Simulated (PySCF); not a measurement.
# Two runs on C₄H₅F₃O

System: C₄H₅F₃O.
Method of run A: TDDFT BP86/def2-SVPD, vertical, gas phase, core orbitals frozen in the response (PySCF 2.14.0).

The geometry comes from this level: GFN2-xTB. Text and figures count atoms from 1; the logs count them from 0 in places.

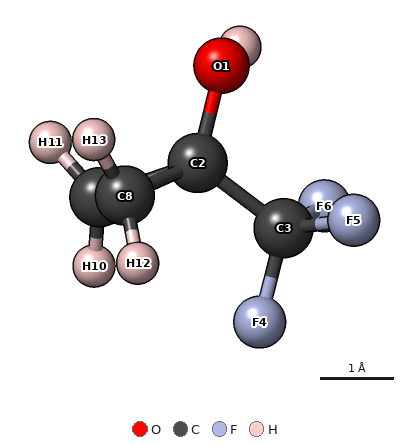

The input geometry (ball-and-stick view, seen at a tilt; atoms are numbered from 1 in the order of the input). Bond lengths as drawn: C–C 1.50 to 1.52 Å, C–F 1.34 to 1.35 Å, C–H 1.08 Å, C–O 1.39 Å and H–O 0.97 Å.

## Input, run A
```
{"job": {"kind": "uv", "xc": "BP86", "basis": "def2-SVPD", "nstates": 12, "ntriplets": 5, "tda": false}, "charge": 0, "multiplicity": 1}
O     -0.438496    -1.501159     0.796672
C     -0.098871    -0.297626     0.200840
C     -1.273255     0.360074    -0.497793
F     -0.932052     1.471519    -1.163118
F     -2.257617     0.700555     0.343123
F     -1.821781    -0.477174    -1.403052
C      1.270393    -0.094187    -0.392169
C      0.894950     0.581539     0.894758
H     -0.681265    -2.152593     0.125168
H      1.360009     0.502639    -1.286371
H      1.946384    -0.933225    -0.340490
H      0.718029     1.645640     0.893201
H      1.309183     0.194483     1.811505
```

The first line tells a small driver script what to run in PySCF; the rest is the geometry in Å.

Launched with:
```bash
OMP_NUM_THREADS=1 python <driver script> task.json out
```

Hardware: 1 CPU thread, shared host.

## Output (run A)
```
coarse grid: 11792 points
cycle   1  E = -529.4960625912  dE =  1.220e+00  |g| = 1.043e+00  |ddm| = 5.469e+00
cycle   2  E = -528.9226659205  dE =  5.734e-01  |g| = 2.093e+00  |ddm| = 3.999e+00
cycle   3  E = -529.6902847759  dE = -7.676e-01  |g| = 1.435e-01  |ddm| = 3.014e+00
cycle   4  E = -529.6933606048  dE = -3.076e-03  |g| = 9.193e-02  |ddm| = 4.142e-01
cycle   5  E = -529.6950805865  dE = -1.720e-03  |g| = 2.149e-02  |ddm| = 1.415e-01
cycle   6  E = -529.6951651552  dE = -8.457e-05  |g| = 7.618e-03  |ddm| = 5.102e-02
cycle   7  E = -529.6951762819  dE = -1.113e-05  |g| = 1.743e-03  |ddm| = 1.324e-02
cycle   8  E = -529.6951768459  dE = -5.640e-07  |g| = 3.776e-04  |ddm| = 3.274e-03
final grid: 117712 points
cycle   9  E = -529.7994827811  dE = -8.184e-05  |g| = 6.134e-03  |ddm| = 2.259e-01
cycle  10  E = -529.7994627318  dE =  2.005e-05  |g| = 1.170e-02  |ddm| = 2.134e-02
cycle  11  E = -529.7994899943  dE = -2.726e-05  |g| = 8.942e-04  |ddm| = 1.466e-02
cycle  12  E = -529.7994901192  dE = -1.249e-07  |g| = 3.670e-04  |ddm| = 1.991e-03
cycle  13  E = -529.7994901480  dE = -2.881e-08  |g| = 8.482e-05  |ddm| = 6.285e-04
cycle  14  E = -529.7994901491  dE = -1.070e-09  |g| = 3.052e-05  |ddm| = 1.226e-04
cycle  15  E = -529.7994901492  dE = -1.444e-10  |g| = 9.794e-06  |ddm| = 5.115e-05
converged SCF energy = -529.7994901492

Static polarisability (au): isotropic 55.456, principal 52.852 54.192 59.325

Singlet excitations
state   eV       nm        f      main configurations
  1   6.9082    179.5   0.00705   H->L 0.99
  2   7.5547    164.1   0.01112   H->L+1 0.98
  3   7.6992    161.0   0.01830   H-1->L 0.98
  4   7.7987    159.0   0.00732   H->L+2 0.98
  5   8.0003    155.0   0.01011   H->L+3 0.97
  6   8.3595    148.3   0.01030   H-1->L+1 0.95
  7   8.5173    145.6   0.06000   H->L+4 0.82
  8   8.5515    145.0   0.00127   H->L+5 0.96
  9   8.5947    144.3   0.00527   H-1->L+2 0.96
 10   8.8153    140.6   0.02044   H-2->L 0.55, H-1->L+3 0.38
 11   8.8390    140.3   0.05015   H-1->L+3 0.52, H-2->L 0.42
 12   9.0215    137.4   0.00081   H->L+6 0.96

Triplet excitations (Tamm-Dancoff, eV): 6.6842 7.4272 7.4872 7.6378 7.8450
```

The input of run B differs as follows (lines with − go, lines with + come):
```diff
-"xc": "BP86"
-"basis": "def2-SVPD"
+"xc": "LDA"
+"basis": "3-21G"
+"scf": {"guess": "vsap"}
```

Predict how the results change.

The total energies belong to different models, so their difference says nothing on which is more stable or more accurate. The HOMO goes from −6.94 to −6.01 eV. The LUMO goes from −0.09 to 1.36 eV. The dipole moment goes from 2.17 to 1.91 D. The lowest excitation goes from 6.91 to 7.66 eV. The strongest computed line goes from 8.52 to 9.52 eV (the strongest in each run, whichever transition that is). The functional changes from BP86 to LDA. The SCF takes 13 iterations against 15. The basis functions go from 212 to 82.

## Output (run B)
```
final grid: 117712 points
cycle   1  E = -521.9601570012  dE =  6.576e-01  |g| = 2.400e+00  |ddm| = 5.661e+00
cycle   2  E = -506.7976434036  dE =  1.516e+01  |g| = 8.251e+00  |ddm| = 1.353e+01
cycle   3  E = -523.1612808994  dE = -1.636e+01  |g| = 1.124e+00  |ddm| = 1.148e+01
cycle   4  E = -523.4021341469  dE = -2.409e-01  |g| = 5.243e-01  |ddm| = 1.710e+00
cycle   5  E = -523.4327849933  dE = -3.065e-02  |g| = 2.071e-01  |ddm| = 4.972e-01
cycle   6  E = -523.4398326434  dE = -7.048e-03  |g| = 3.288e-02  |ddm| = 2.184e-01
cycle   7  E = -523.4399755312  dE = -1.429e-04  |g| = 1.966e-02  |ddm| = 6.255e-02
cycle   8  E = -523.4400593494  dE = -8.382e-05  |g| = 2.140e-03  |ddm| = 2.329e-02
cycle   9  E = -523.4400601824  dE = -8.330e-07  |g| = 1.109e-03  |ddm| = 3.419e-03
cycle  10  E = -523.4400604027  dE = -2.203e-07  |g| = 2.374e-04  |ddm| = 1.365e-03
cycle  11  E = -523.4400604132  dE = -1.051e-08  |g| = 7.638e-05  |ddm| = 3.298e-04
cycle  12  E = -523.4400604144  dE = -1.163e-09  |g| = 1.299e-05  |ddm| = 8.842e-05
cycle  13  E = -523.4400604144  dE = -3.638e-11  |g| = 6.353e-06  |ddm| = 2.489e-05
converged SCF energy = -523.4400604144

Static polarisability (au): isotropic 39.044, principal 36.977 37.979 42.176

Singlet excitations
state   eV       nm        f      main configurations
  1   7.6632    161.8   0.00122   H->L 0.99
  2   8.3395    148.7   0.02130   H->L+1 0.89
  3   8.5727    144.6   0.00712   H-1->L 0.95
  4   8.7003    142.5   0.01752   H->L+2 0.89
  5   9.0240    137.4   0.02012   H->L+3 0.90
  6   9.5175    130.3   0.07472   H-1->L+1 0.62, H->L+4 0.23
  7   9.5986    129.2   0.03148   H->L+4 0.67, H-1->L+1 0.15
  8   9.6221    128.9   0.01728   H-1->L+2 0.90
  9   9.7673    126.9   0.00818   H->L+5 0.80
 10   9.8548    125.8   0.00276   H-2->L 0.67, H-1->L+3 0.23
 11   9.9912    124.1   0.02188   H-1->L+3 0.62, H-2->L 0.18
 12  10.0653    123.2   0.00198   H-3->L 0.88

Triplet excitations (Tamm-Dancoff, eV): 7.1751 7.8757 8.1134 8.3310 8.7242
```

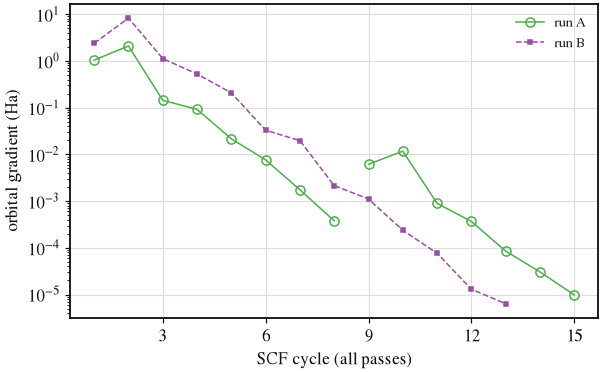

Convergence of the two runs: orbital gradient against the SCF cycle. A break in a curve parts two SCF passes (coarse and final grid). Run A takes 15 cycles in all, and run B takes 13.

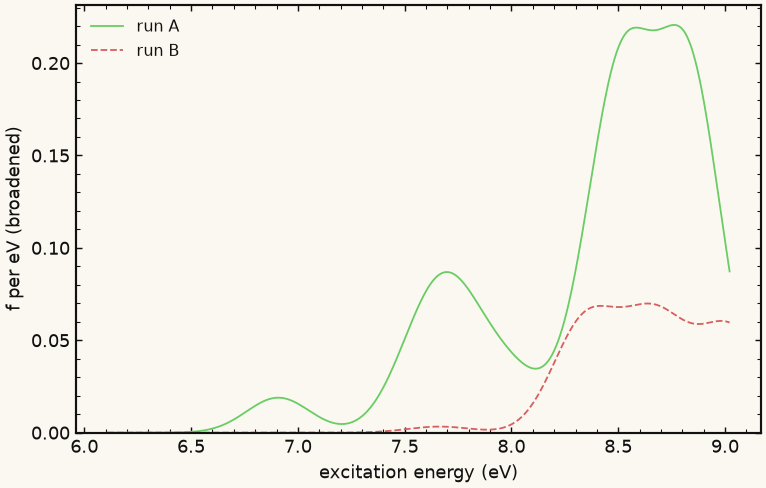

Absorption of the two runs from their computed states, each broadened by a Gaussian of 0.35 eV full width; the range ends where the shorter list of states ends.

## The two runs side by side

| quantity | run A | run B |
| --- | --- | --- |
| outcome | converged | converged |
| total energy (hartree) | −529.799490 | −523.440060 |
| HOMO (eV) | −6.94 | −6.01 |
| LUMO (eV) | −0.09 | 1.36 |
| dipole moment (D) | 2.17 | 1.91 |
| lowest excitation (eV) | 6.91 | 7.66 |
| SCF iterations | 15 | 13 |
| strongest computed line (eV) | 8.52 | 9.52 |
| basis functions | 212 | 82 |
| wall time (shared host) | 44 s | 7.2 s |

Hardware for the timed runs behind this: one thread of Arm Neoverse V1. The machines were shared with other jobs.
